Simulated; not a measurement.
# Generalised stacking fault on (110) of a LiCl-LiBr solid solution (56 atoms): a short ab initio trajectory, part 2 of 3

Aim: follow generalised stacking fault on (110) of a LiCl-LiBr solid solution (56 atoms) for a short time with forces from DFT, then look at structure and electrons in the last frame.

Kohn-Sham DFT, PBE, PAW (set soft_2), plane waves.

The cell: 28 Li, 10 Br and 18 Cl. The cell is under 6 Å thick along one periodic direction. The host structure and its lattice constant were typed by rule, without a check against the phase diagram.

So far. Step 2 (Single point at the start): Neighbours are counted within 3.06 Å (Li-Cl), 3.02 Å (Li-Br).

## (3) Dynamics started at 900 K

A Langevin thermostat couples each atom to a heat bath, at the price of damped dynamics. The time step is 1.0 fs.

File input.yaml:

```yaml
crystal:
  lattice:
    - [7.44767, 0.0, 0.0]
    - [0.0, 5.2663, 0.0]
    - [1.2413, 0.0, 26.26686]
  atoms:
    [... the 56 atom lines of step 2 ...]
kpoints:
  mp_grid: { grid: [1, 2, 1] }
hamiltonian:
  xc: pbe
scf:
  occupations: { method: fermi_dirac, width: 0.025 }
output:
  forces: true
  stress: true
md:
  timestep: 1.0
  n_steps: 86
  ensemble: nvt_langevin
  temperature: 900
  initial_velocities: maxwell_boltzmann
  seed: 1793
```

Started as:

```
> dft run input.yaml --threads 4 --pin off --max-ram 8192MiB --backend cpu --events-out ev --progress --plain --runs-dir out
```

Numbers of over 12 decimals in the logs are rounded to 6 here.

What it wrote:

```text
Warning: md: disabling space-group detection — thermal motion breaks the input geometry's symmetry, so no spatial operation reduces the k-mesh or symmetrises the density; time reversal is kept, so that k and −k are solved as one point where they differ and the mesh holds both, and exact exchange and, on two spinor components, a DFT+U term hold to it where the run has them: [...]
Warning: output.stress: scf.convergence.dr2_threshold = 5.6e-8 eV (the default of an md: trajectory) is looser than the 5.6e-9 eV advised for a printed stress (1e-10 eV for each atom of the cell: 56). What an SCF threshold leaves in a stress goes as its square root, and in the free energy as the threshold itself, and one threshold admits the most on a small cell: [...]
[...]
Crystal: 56 atoms, lattice volume = 1030.230 Å³
Basis set: ecut = 420 eV, 20191 PW (Γ), exchange–correlation on 100×72×360 points (8 copies of the dense FFT grid, shifted against one another)
Bands: 196, of which v1, the nominal top of the filled ones, is band 140 counted from 1 (139 counted from 0)
Symmetry: 1 space group operations
k-points: 2
[...]
SCF iter   1: F=—  HF=-53085.965241 eV  |F-HF|=—  |Δ(HF+E_count)|=         —  Δρ=2.28e-3  dr2=5.95e-2  ethr=1.77e-3  ⟨swp⟩=8.5  Hψ=2002  notcnv=0  defer=71
[...]
SCF iter   7: F=-53085.958036 eV  HF=-53085.958036 eV  |F-HF|=7.28e-10  |Δ(HF+E_count)|=   1.98e-7  Δρ=9.42e-7  dr2=9.97e-9  ethr=2.00e-11  ⟨swp⟩=4.0  Hψ=1157  notcnv=0
SCF 1 converged in 7 iterations: F = -53085.958036 eV  dr2 = 9.97e-9
[...]
md step     0: t =     0.00 fs  T =   883.9 K  F+E_penalty+E_count = -53085.95803603 eV  E_kin = 6.398370 eV  P_inst = 2.6137 GPa  (7 SCF iters)
[... from here on, the SCF cycles and remarks between the steps are left out ...]
md step     1: t =     1.00 fs  T =   872.5 K  F+E_penalty+E_count = -53085.96081487 eV  E_kin = 6.315376 eV  P_inst = 2.6043 GPa  (6 SCF iters)
md step     2: t =     2.00 fs  T =   887.5 K  F+E_penalty+E_count = -53085.96074356 eV  E_kin = 6.424238 eV  P_inst = 2.6186 GPa  (6 SCF iters)
md step     3: t =     3.00 fs  T =   862.1 K  F+E_penalty+E_count = -53085.96111989 eV  E_kin = 6.240482 eV  P_inst = 2.6052 GPa  (6 SCF iters)
md step     4: t =     4.00 fs  T =   868.6 K  F+E_penalty+E_count = -53085.96333670 eV  E_kin = 6.287064 eV  P_inst = 2.6177 GPa  (6 SCF iters)
md step     5: t =     5.00 fs  T =   904.8 K  F+E_penalty+E_count = -53085.96206778 eV  E_kin = 6.549235 eV  P_inst = 2.6574 GPa  (4 SCF iters)
md step     6: t =     6.00 fs  T =   881.4 K  F+E_penalty+E_count = -53085.95192094 eV  E_kin = 6.380217 eV  P_inst = 2.6589 GPa  (5 SCF iters)
md step     7: t =     7.00 fs  T =   881.6 K  F+E_penalty+E_count = -53085.93209076 eV  E_kin = 6.381807 eV  P_inst = 2.6840 GPa  (5 SCF iters)
md step     8: t =     8.00 fs  T =   933.2 K  F+E_penalty+E_count = -53085.90375563 eV  E_kin = 6.755384 eV  P_inst = 2.7539 GPa  (5 SCF iters)
md step     9: t =     9.00 fs  T =   928.7 K  F+E_penalty+E_count = -53085.86245179 eV  E_kin = 6.722795 eV  P_inst = 2.7891 GPa  (5 SCF iters)
md step    10: t =    10.00 fs  T =   918.4 K  F+E_penalty+E_count = -53085.80698392 eV  E_kin = 6.647785 eV  P_inst = 2.8278 GPa  (6 SCF iters)
md step    11: t =    11.00 fs  T =   886.7 K  F+E_penalty+E_count = -53085.73840400 eV  E_kin = 6.418551 eV  P_inst = 2.8580 GPa  (4 SCF iters)
md step    12: t =    12.00 fs  T =   840.2 K  F+E_penalty+E_count = -53085.65530039 eV  E_kin = 6.081922 eV  P_inst = 2.8843 GPa  (5 SCF iters)
md step    13: t =    13.00 fs  T =   814.2 K  F+E_penalty+E_count = -53085.55795896 eV  E_kin = 5.893800 eV  P_inst = 2.9329 GPa  (5 SCF iters)
md step    14: t =    14.00 fs  T =   811.3 K  F+E_penalty+E_count = -53085.44877643 eV  E_kin = 5.872871 eV  P_inst = 3.0056 GPa  (5 SCF iters)
md step    15: t =    15.00 fs  T =   785.4 K  F+E_penalty+E_count = -53085.33106632 eV  E_kin = 5.685017 eV  P_inst = 3.0657 GPa  (5 SCF iters)
md step    16: t =    16.00 fs  T =   751.4 K  F+E_penalty+E_count = -53085.20619297 eV  E_kin = 5.438750 eV  P_inst = 3.1232 GPa  (5 SCF iters)
md step    17: t =    17.00 fs  T =   728.0 K  F+E_penalty+E_count = -53085.07020282 eV  E_kin = 5.269933 eV  P_inst = 3.1926 GPa  (5 SCF iters)
md step    18: t =    18.00 fs  T =   734.8 K  F+E_penalty+E_count = -53084.92572046 eV  E_kin = 5.318546 eV  P_inst = 3.2872 GPa  (5 SCF iters)
md step    19: t =    19.00 fs  T =   698.2 K  F+E_penalty+E_count = -53084.77857473 eV  E_kin = 5.054081 eV  P_inst = 3.3508 GPa  (4 SCF iters)
md step    20: t =    20.00 fs  T =   688.9 K  F+E_penalty+E_count = -53084.62979465 eV  E_kin = 4.986723 eV  P_inst = 3.4352 GPa  (6 SCF iters)
md step    21: t =    21.00 fs  T =   684.0 K  F+E_penalty+E_count = -53084.48002623 eV  E_kin = 4.950860 eV  P_inst = 3.5240 GPa  (4 SCF iters)
md step    22: t =    22.00 fs  T =   668.5 K  F+E_penalty+E_count = -53084.33048646 eV  E_kin = 4.839166 eV  P_inst = 3.6057 GPa  (5 SCF iters)
md step    23: t =    23.00 fs  T =   642.8 K  F+E_penalty+E_count = -53084.18668020 eV  E_kin = 4.653250 eV  P_inst = 3.6775 GPa  (4 SCF iters)
[...]
md step    79: t =    79.00 fs  T =   813.1 K  F+E_penalty+E_count = -53082.47010008 eV  E_kin = 5.885899 eV  P_inst = 4.2208 GPa  (4 SCF iters)
md step    80: t =    80.00 fs  T =   830.1 K  F+E_penalty+E_count = -53082.43719378 eV  E_kin = 6.008706 eV  P_inst = 4.2293 GPa  (6 SCF iters)
md step    81: t =    81.00 fs  T =   872.6 K  F+E_penalty+E_count = -53082.39864636 eV  E_kin = 6.316536 eV  P_inst = 4.2604 GPa  (4 SCF iters)
md step    82: t =    82.00 fs  T =   885.8 K  F+E_penalty+E_count = -53082.35882875 eV  E_kin = 6.411604 eV  P_inst = 4.2686 GPa  (5 SCF iters)
md step    83: t =    83.00 fs  T =   858.7 K  F+E_penalty+E_count = -53082.32361065 eV  E_kin = 6.215764 eV  P_inst = 4.2444 GPa  (4 SCF iters)
md step    84: t =    84.00 fs  T =   844.7 K  F+E_penalty+E_count = -53082.29313662 eV  E_kin = 6.114182 eV  P_inst = 4.2306 GPa  (5 SCF iters)
md step    85: t =    85.00 fs  T =   842.9 K  F+E_penalty+E_count = -53082.26553984 eV  E_kin = 6.101438 eV  P_inst = 4.2270 GPa  (5 SCF iters)
md step    86: t =    86.00 fs  T =   844.6 K  F+E_penalty+E_count = -53082.24080288 eV  E_kin = 6.113369 eV  P_inst = 4.2267 GPa  (6 SCF iters)
SCF converged after 6 iterations
Free energy (F): -53082.240803 eV
[...]
Internal energy: -53082.240803 eV  (E = F + TS)
E sigma→0 (E₀):  -53082.240803 eV
Fermi energy:    4.849006 eV
[...]
--- Forces (eV/Å), atoms counted from 1 ---
  atom   1  Li     0.25030872     0.19083467    -1.66904598
  atom   2  Br    -1.06798316    -0.11146612     1.45286779
  atom   3  Li    -0.59493760    -0.09638496    -0.45563274
  atom   4  Cl     0.16619501    -0.24286226    -0.16191430
  atom   5  Li    -0.19611596    -0.04676795    -0.25437419
  atom   6  Cl    -0.17110660    -0.03406429    -0.38192048
  atom   7  Li    -0.39851754     0.38298629     0.02297995
  atom   8  Cl    -0.00135005    -0.19336268     0.05778427
  atom   9  Li    -0.42419188     0.20896678    -0.53962982
  atom  10  Cl    -0.45505392    -0.28740250    -0.50047991
  atom  11  Li     0.82544563    -0.16669165     0.82825683
  atom  12  Cl    -0.01242559    -0.23433129     0.09196286
  atom  13  Li     0.04660208     0.20038846     0.14513859
  atom  14  Cl     0.01412333    -0.09339705    -0.04696446
[...]
atom  55  Li     0.01506706    -0.40176377     0.22239305
  atom  56  Br     0.68735212     0.44750594     0.05987625
  max |Σ_I F_I| component: 2.48e-5 eV/Å
--- Stress (GPa, compression-positive) ---
        5.503315       0.189682      -0.006305
        0.189682       1.806185       0.180506
       -0.006306       0.180506       3.469092
  P = ⅓ Tr σ = 3.5929 GPa (35.929 kbar)
--- MD trajectory: 86 steps, t = 0.0 → 86.0 fs ---
  final state: T = 844.6 K   F+E_penalty+E_count = -53082.24080288 eV   E_kin = 6.113369 eV
```

The job ended after 7.3 min (4 threads of Arm Neoverse V2, shared host; peak memory 2.5 GiB; 28 min of CPU time).

The program notes that the SCF threshold is loose for the stress and it switched symmetry off.

Rows from the run:

```
time (fs)  T (K)  potential (meV/atom)
      0.0    884                   0.0
      6.0    881                   0.1
     11.0    887                   3.9
     17.0    728                  15.9
     23.0    643                  31.6
     29.0    576                  45.9
     34.0    554                  56.3
     40.0    537                  64.8
     46.0    582                  68.0
     52.0    625                  66.2
     57.0    637                  63.1
     63.0    657                  59.9
     69.0    726                  58.6
     75.0    784                  60.2
     80.0    830                  62.9
     86.0    845                  66.4
```

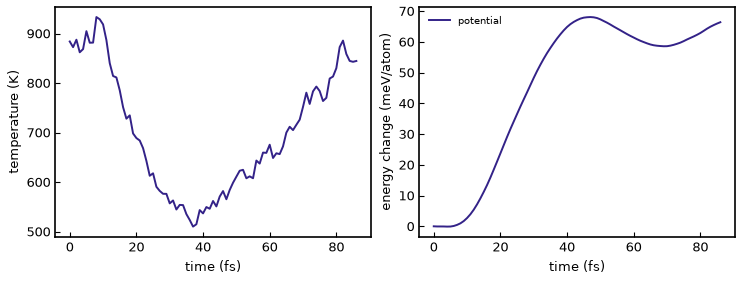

Temperature and energies against time.

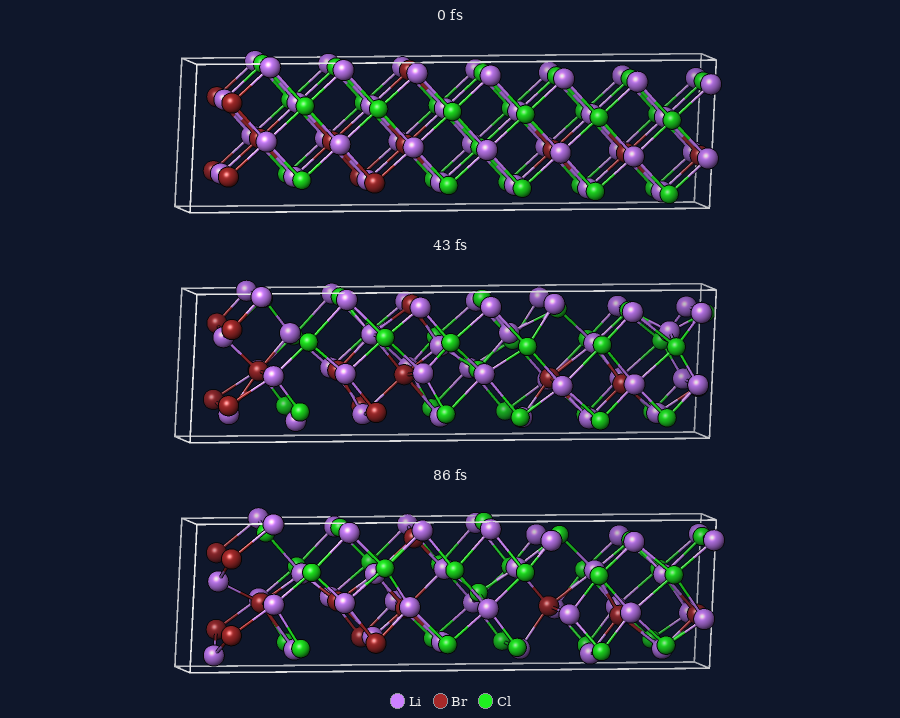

3 frames of the run.

Mean square displacement from the first frame to the last: Li 0.27 Å², Br 0.083 Å², Cl 0.15 Å².

Mean square displacement against time lag:

```
time lag (fs)  Br (Å²)  Cl (Å²)  Li (Å²)
          1.0   2.1e-5   4.8e-5   2.6e-4
          4.0   3.3e-4   7.5e-4  0.00413
          8.0  0.00127  0.00286   0.0159
         11.0  0.00234  0.00524   0.0291
         13.0  0.00321  0.00715   0.0397
         16.0  0.00475   0.0104   0.0577
         20.0  0.00717   0.0155   0.0846
         23.0  0.00928   0.0198    0.106
         27.0   0.0125   0.0259    0.135
         30.0   0.0151   0.0308    0.156
         32.0   0.0170   0.0342    0.170
         36.0   0.0212   0.0412    0.195
         39.0   0.0245   0.0467    0.211
         43.0   0.0292   0.0541    0.228
```

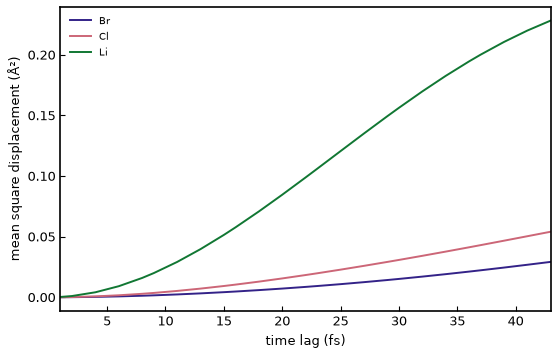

Mean square displacement, plotted against time lag.

Over the second half of 86 fs the temperature averages 703 K, rising from about 589 to 830 K (means over the first and last quarter of that half). From first frame to last Li has the largest mean square displacement, 0.27 Å² at the end; the farthest move is 1.17 Å. The mean temperature of 703 K lies well off the 900 K of the input, so the thermostat hasn't yet brought the run to equilibrium. The run spans 0.09 ps, too short for its means to be equilibrium values.

## (4) Local order late in the run

The g(r) is a mean over the second half.

Density 2.63 g/cm³, 18.40 Å³ an atom.

Mean of 16 frames. Pair distribution functions g(r), in bins of 0.2 Å:

```
r (Å)  total  Li-Li  Li-Cl  Li-Br  Cl-Cl  Cl-Br  Br-Br
 2.00   0.05   0.00   0.15   0.00   0.00   0.00   0.00
 2.20   0.91   0.00   2.30   0.94   0.00   0.00   0.00
 2.40   1.57   0.00   3.77   2.05   0.00   0.00   0.00
 2.60   1.73   0.00   2.73   4.79   0.00   0.00   0.00
 2.80   1.10   0.13   2.04   2.33   0.00   0.00   0.00
 3.00   0.71   0.46   1.29   0.92   0.00   0.11   0.00
 3.20   0.66   1.08   0.62   0.64   0.27   0.43   0.00
 3.40   0.94   2.12   0.11   0.24   1.34   1.08   2.23
 3.60   1.94   2.86   0.04   0.20   4.22   5.02   5.11
 3.80   1.61   2.49   0.03   0.15   4.59   3.56   2.34
 4.00   0.99   1.74   0.30   0.51   1.61   1.22   1.81
 4.20   0.80   1.04   0.76   0.74   0.83   0.45   0.94
 4.40   0.79   0.51   1.28   1.22   0.00   0.30   0.00
 4.60   0.83   0.31   1.49   1.45   0.00   0.11   0.14
 4.80   0.63   0.33   1.08   0.69   0.07   0.43   0.58
 5.00   0.48   0.30   0.51   0.61   0.51   0.61   0.33
 5.20   1.07   1.57   0.44   0.74   1.98   0.82   3.11
 5.40   0.67   0.48   0.80   1.06   0.44   0.31   0.51
 5.60   1.16   0.45   2.23   1.47   0.14   0.47   0.17
 5.80   1.35   0.68   2.33   2.14   0.34   0.12   0.00
 6.00   1.50   1.00   2.17   2.20   0.71   0.67   0.20
 6.20   1.46   1.42   1.35   1.46   1.48   1.85   1.26
 6.40   1.36   1.60   0.59   0.64   2.47   2.83   2.34
 6.60   1.03   1.60   0.27   0.28   2.08   1.82   2.21
 6.80   0.61   1.19   0.08   0.24   0.95   0.99   1.02
 7.00   0.40   0.90   0.06   0.21   0.52   0.51   0.09
 7.20   0.48   0.83   0.15   0.30   0.58   0.96   0.16
 7.40   0.96   1.29   0.61   0.58   1.55   0.88   2.43
```

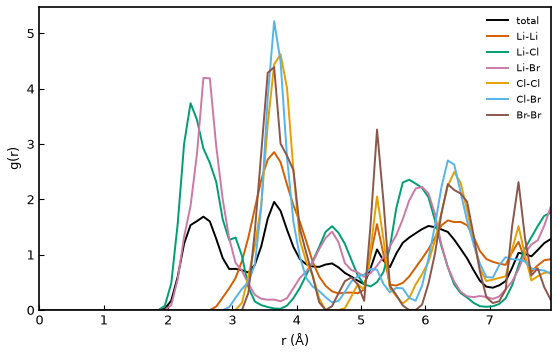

Pair distribution functions, lightly smoothed.

(Continued in part 3 of 3.)

[Logs are printed without paths, hosts, clocks, repeated set-up lines and the standing remarks that a program may print on its own settings, such as how far it seeks lower states.]

[Hosts, paths, dates, database ids (printed as entryN), source tags and the programs' standing remarks are cut or masked in the printed files.]
